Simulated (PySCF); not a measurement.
# C3H9N (1-Propanamine): the cost of one run

The runs use PySCF 2.14.0, with density-fitted response routines of our own; the level of theory stands in each step. All values are computed, except where a source is named. Atoms count from 0, in the outputs and in this text.

## 1. The molecule as given

13 atoms, charge 0, multiplicity 1; geometry from: MMFF94s.

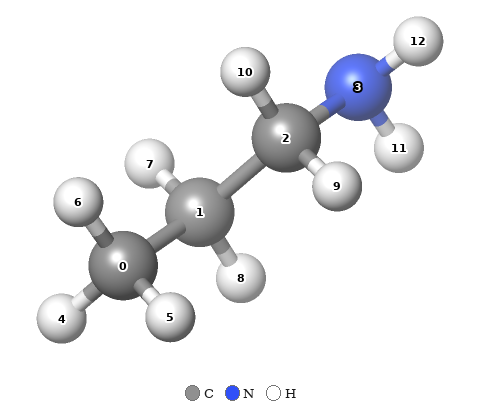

The starting geometry (carbon grey, nitrogen blue, hydrogen white), atoms numbered; sticks join atoms by distance.

## 2. Relaxing the molecule at PBE0-D3(BJ)/def2-SVP

Job settings and geometry (Å):

```
{"job": {"xc": "PBE0", "basis": "def2-SVP", "d3": "d3bj", "grid": 1, "kind": "geom"}, "charge": 0, "multiplicity": 1}
C      1.691605     0.187365     0.502012
C      0.460534     0.206283    -0.390895
C     -0.763119    -0.343556     0.337662
N     -1.926766    -0.322799    -0.540682
H      2.557151     0.584669    -0.037363
H      1.537429     0.800508     1.395687
H      1.929083    -0.832478     0.821223
H      0.661937    -0.388473    -1.290165
H      0.273543     1.236038    -0.718964
H     -0.972383     0.253967     1.231794
H     -0.578192    -1.373627     0.660751
H     -2.125661     0.635633    -0.824728
H     -2.745161    -0.643530    -0.024925
```

The run is started by

```sh
OMP_NUM_THREADS=1 python probes_run.py task.json out
```

The driver reads the jobs from task.json and runs them one after another.

Q: Estimate the wall time and peak memory of this first job on 1 thread of Arm Neoverse V2, shared host.

About 22 s, with a peak of 0.4 GiB.
